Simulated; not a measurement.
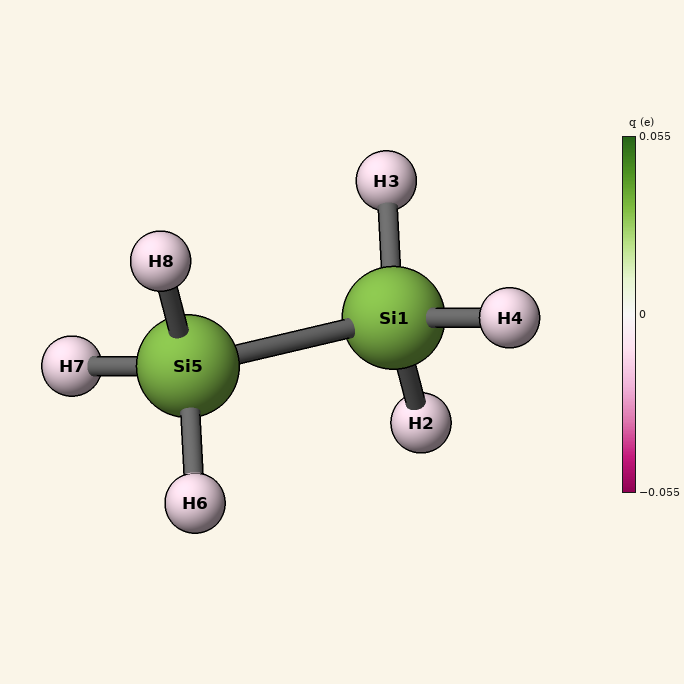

Atoms are coloured by their Mulliken charges. The geometry was computed by an optimisation with PBE0-D4/def2-TZVP. Properties computed with RKS PBE0-D4/def2-TZVP.

Give the Mulliken charges atom by atom.

| atom | value (e) |
| --- | --- |
| Si1 | 0.03 |
| H2 | −0.01 |
| H3 | −0.01 |
| H4 | −0.01 |
| Si5 | 0.03 |
| H6 | −0.01 |
| H7 | −0.01 |
| H8 | −0.01 |

Mulliken values depend strongly on the basis set and can even reverse the polarity of a bond.

The PBE0-D4/def2-TZVP vibrational analysis behind this (8 atoms in its input) took 57 s (wall time) on 4 threads of Intel Xeon at 2.5 GHz. The host was shared, and the program was a development build.
